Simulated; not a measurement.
KI: single-point calculation

System: KI (Potassium Iodide).
Method: SVWN5/def2-TZVPPD, RKS, core potentials def2-TZVPPD.

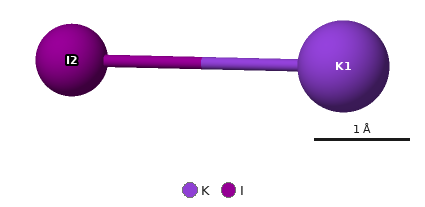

Figure 1. The input geometry (ball-and-stick view, seen at a tilt; atoms are numbered from 1 in the order of the input). Sticks mark near contacts. Bond lengths as drawn: I–K 3.05 Å.

Input file
```yaml
crystal:
  periodic: [false, false, false]
  atoms:
    - {symbol: K, position_ang: [0.000000, 0.000000, 0.000000]}
    - {symbol: I, position_ang: [0.000000, 0.000000, 3.047844]}
basis:
  gaussian:
    orbitals: def2-TZVPPD.json
hamiltonian:
  xc: {name: SVWN5}
accuracy: high
output:
  orbitals: {seedname: orbitals}
```

Command:
```bash
dft run job.yaml --threads 1 --pin off --max-ram 3480MiB --events-out events.jsonl --progress --plain --runs-dir runs
```

What the program printed
```
Functional definition: SVWN5
  name "SVWN5"
  exchange = slater_x
  correlation = vwn5_c
1559 factors; integrals over basis functions are off by at most 3.5e-9 eV
mean field evaluation 1: about -24368.6306 eV, gradient 1.6e1 eV
mean field evaluation 2: about -24365.3868 eV, gradient 3.5e1 eV
mean field evaluation 4: about -24369.8324 eV, gradient 2.8e0 eV
mean field evaluation 8: about -24369.8446 eV, gradient 7.1e-2 eV
mean field evaluation 16: about -24369.8446 eV, gradient 1.6e-5 eV
mean field -24369.84457993 eV, -895.5752698385 hartree, gradient 9.9e-9 eV, S^2 0.000000; 0 other end points of the search recorded, 0 dependent functions left out
reference -24369.84458681 eV, -895.5752700912 hartree; 22, 22 occupied and 73, 73 virtual orbitals, 1559 factors
Total energy: -24369.84458681 eV, -895.5752700912 hartree
```

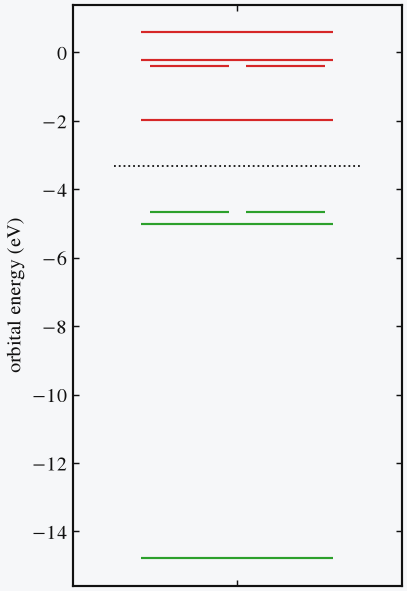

Figure 2. Orbital energies near the frontier; the dotted line parts filled from empty levels, and levels within 0.02 eV of each other stand side by side. Highest filled −4.66 eV, lowest empty −1.97 eV, 2.69 eV apart.

Results in brief

```tsv
quantity	value
outcome	converged
total energy	−895.575270 hartree
basis functions	95
SCF solution under orbital rotations	stable
HOMO	−4.66 eV
LUMO	−1.97 eV
hardware	1 thread of Arm Neoverse V1, 24 GiB of memory available, shared host
wall time	4.8 s
peak memory	0.22 GiB
```
